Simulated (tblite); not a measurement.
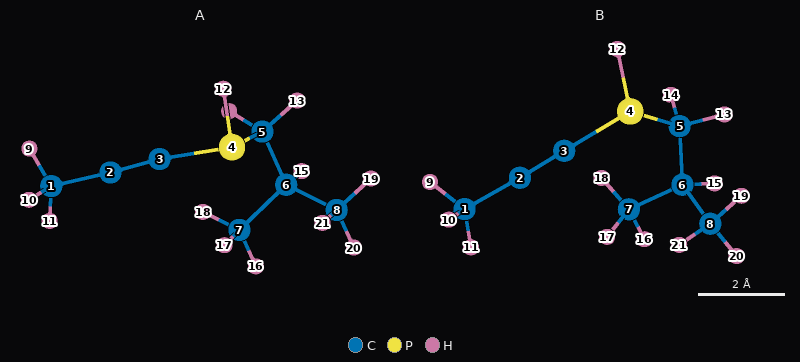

Two geometries of C7H13P, drawn at one scale. One is the start of a relaxation, the other its converged end. Style: ball-and-stick. Shown at a tilt.

Theory: tblite 0.8.0, GFN2-xTB geometry optimisation, gas phase. 

**Which of the two is the end point?**

Structure A is the relaxed one. The energy falls by 30.8 kcal/mol in 182 geometry steps. The atom that moves furthest after the best rigid fit is H12 (1.20 Å). Largest moves by element: H 1.20 Å, P 0.93 Å, C 0.77 Å. Some distances before and after: P4–H12 1.485 → 1.408 Å, P4–C5 1.798 → 1.874 Å, C5–C6 1.479 → 1.530 Å, C5–H13 1.133 → 1.095 Å. Bond angles that change, for instance: C3–P4–H12 108.9° → 93.9°, C3–P4–C5 113.4° → 99.3°, C5–P4–H12 107.3° → 93.5°. Among other motions, groups turn about C6–C8 by about 25°, C6–C7 by about 25°.
